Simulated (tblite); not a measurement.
# Saddle-point search of C₅H₇FGe

C₅H₇FGe, computed with GFN2-xTB saddle search (eigenvector following) and harmonic vibrations, gas phase (tblite 0.8.0).

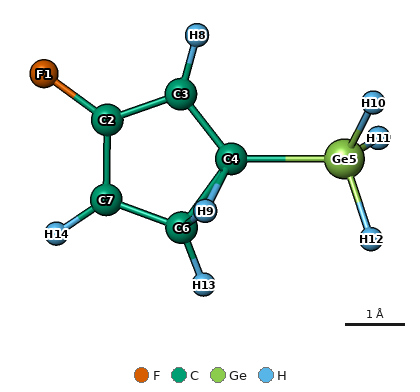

*The structure as given in the input (ball-and-stick view, seen on its broad side; atoms are numbered from 1 in the order of the input). Sticks mark near contacts.*

Results in brief

```tsv
quantity	value
outcome	converged
total energy	−567.0692 eV
point group	C1
hardware	1 CPU thread, shared host
wall time	1.5 s
peak memory	0.19 GiB
```

The input
```
{"job": {"xc": "GFN2-xTB", "basis": "xTB", "kind": "saddle"}, "charge": 0, "multiplicity": 1}
F      2.063843     1.540553     2.039182
C      1.290671     1.031708     1.062525
C      0.339501     0.048062     1.255201
C     -0.286231    -0.203687     0.021223
Ge    -1.432040    -1.693173    -0.451619
C      0.365063     0.730578    -0.956734
C      1.331802     1.452825    -0.260340
H      0.112457    -0.441329     2.183603
H     -0.801004     0.884515    -0.434982
H     -2.437221    -1.947619     0.620573
H     -0.636491    -2.934177    -0.672628
H     -2.148406    -1.349511    -1.718149
H      0.251812     0.679677    -2.025628
H      1.986243     2.201577    -0.662229
```

The first line tells a small driver script what to run in tblite; the rest is the geometry in Å.

Command:
```bash
OMP_NUM_THREADS=1 python <driver script> task.json out
```

Log
```
step      E/eV     max force
  0    -567.06908   0.0296
  1    -567.06919   0.0014
lowest wavenumbers (cm-1): -1115.7 80.0 130.8 135.4 289.6 332.4
```

Trajectory as extended XYZ (Å, eV, eV/Å), 2 frames, from step=0 to step=1
```
14
Properties=species:S:1:pos:R:3:forces:R:3 step=0 energy=-567.06908
F     2.0638    1.5406    2.0392    0.0050   0.0040   0.0020
C     1.2907    1.0317    1.0625   -0.0190   0.0100   0.0110
C     0.3395    0.0481    1.2552    0.0060  -0.0250  -0.0020
C    -0.2862   -0.2037    0.0212    0.0010  -0.0120   0.0120
Ge   -1.4320   -1.6932   -0.4516    0.0150   0.0250   0.0050
C     0.3651    0.7306   -0.9567   -0.0250   0.0000   0.0010
C     1.3318    1.4528   -0.2603    0.0110  -0.0150   0.0020
H     0.1125   -0.4413    2.1836   -0.0010   0.0000   0.0030
H    -0.8010    0.8845   -0.4350    0.0020   0.0180  -0.0140
H    -2.4372   -1.9476    0.6206    0.0060  -0.0060   0.0060
H    -0.6365   -2.9342   -0.6726   -0.0100  -0.0050   0.0010
H    -2.1484   -1.3495   -1.7181    0.0030  -0.0020  -0.0060
H     0.2518    0.6797   -2.0256    0.0010   0.0020  -0.0170
H     1.9862    2.2016   -0.6622    0.0030   0.0060  -0.0040
14
Properties=species:S:1:pos:R:3:forces:R:3 step=1 energy=-567.06919
F     2.0606    1.5408    2.0410    0.0000   0.0000   0.0000
C     1.2883    1.0317    1.0635    0.0000   0.0000   0.0000
C     0.3377    0.0476    1.2538    0.0000   0.0000   0.0000
C    -0.2873   -0.2014    0.0183    0.0000   0.0000   0.0000
Ge   -1.4311   -1.6920   -0.4513   -0.0010   0.0000   0.0000
C     0.3678    0.7311   -0.9588    0.0000   0.0000   0.0000
C     1.3341    1.4512   -0.2603    0.0000   0.0000   0.0000
H     0.1072   -0.4414    2.1816    0.0000   0.0000   0.0000
H    -0.8013    0.8854   -0.4367    0.0000   0.0000   0.0000
H    -2.4269   -1.9502    0.6290    0.0010   0.0000  -0.0010
H    -0.6391   -2.9346   -0.6769    0.0000   0.0000   0.0000
H    -2.1547   -1.3511   -1.7147    0.0000   0.0000   0.0000
H     0.2555    0.6824   -2.0283    0.0000   0.0000   0.0000
H     1.9893    2.2005   -0.6604    0.0000   0.0000   0.0000
```

Hardware: one thread of Arm Neoverse V2. The machine was shared with other jobs.
